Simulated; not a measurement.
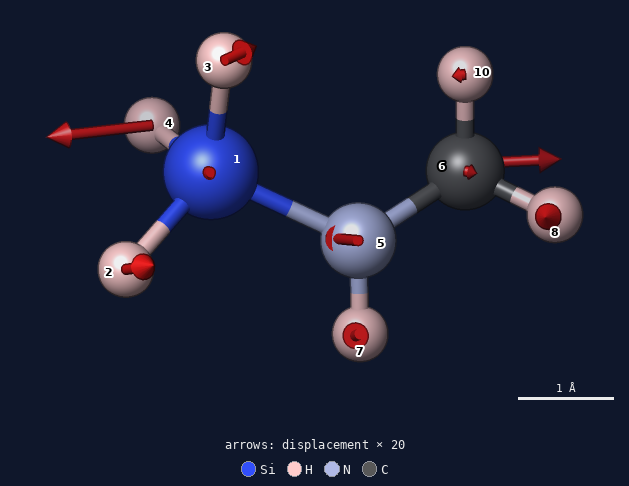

This is a relaxation of CH7NSi. The starting structure is drawn; red arrows show the displacements, 20 times their true length. The two geometries are superimposed by the best rigid fit.

The picture is a ball-and-stick view, seen at a tilt.

It is one of the separated products of a reaction.

Computed with an electronic-structure code, RKS PBE0-D4/def2-TZVP. (force threshold 0.005 eV/Å; at most 200 steps)

What happened in the run?

The atom that moves furthest after the best rigid fit is an H atom (0.060 Å). By element the largest moves are H 0.060 Å, N 0.047 Å, C 0.007 Å, Si 0.006 Å. Near-neighbour distances that change, for instance: N–Si 1.723 → 1.716 Å. After 7 accepted moves (9 points after the start) the energy has fallen by 0.19 kJ/mol. Largest force component: 0.17 eV/Å at the start, 0.0035 eV/Å at the end. The line search rejected the trial steps at points 3, 7 of the run, counted from 0.

A run of the PBE0-D4/def2-TZVP relaxation behind this (10 atoms in its input) took 8.5 s on 8 threads of Arm Neoverse V1. Launch command: `dft run in.yaml --threads 8 --pin off --events-out ev --progress --plain --max-ram 19148MiB`. The host was shared with other jobs. The program was a development build.
